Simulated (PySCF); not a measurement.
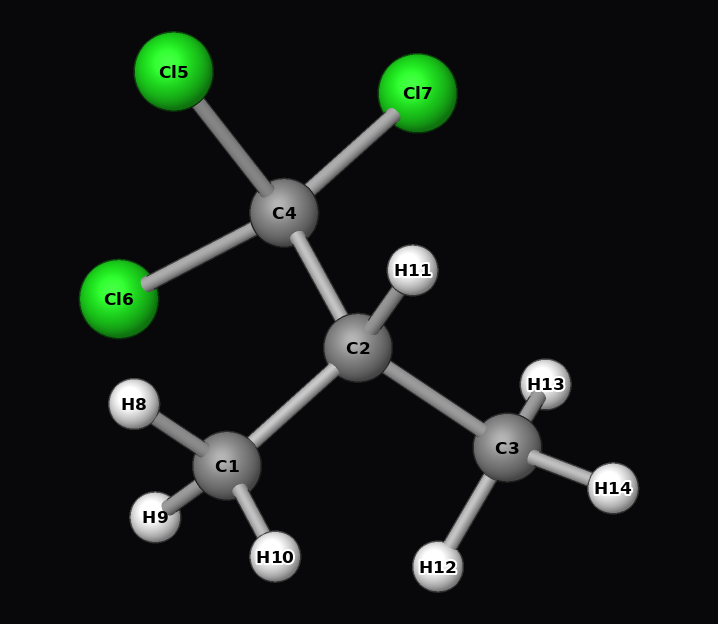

The questions are on isotropic NMR shieldings of the Cl atoms. Geometry: a frame of a GFN2-xTB molecular-dynamics simulation, not a minimum. Method: GIAO PBE0/pcSseg-1 NMR shielding, non-relativistic, gas phase (PySCF 2.14.0).

Give the isotropic NMR shieldings of the Cl atoms atom by atom.

| atom | σ (ppm) |
| --- | --- |
| Cl5 | 412.2 |
| Cl6 | 386.1 |
| Cl7 | 479.9 |

Time and hardware: the PBE0/pcSseg-1 NMR shielding run behind this (14 atoms in its input) took 59 s of wall time on one thread (processor not recorded).
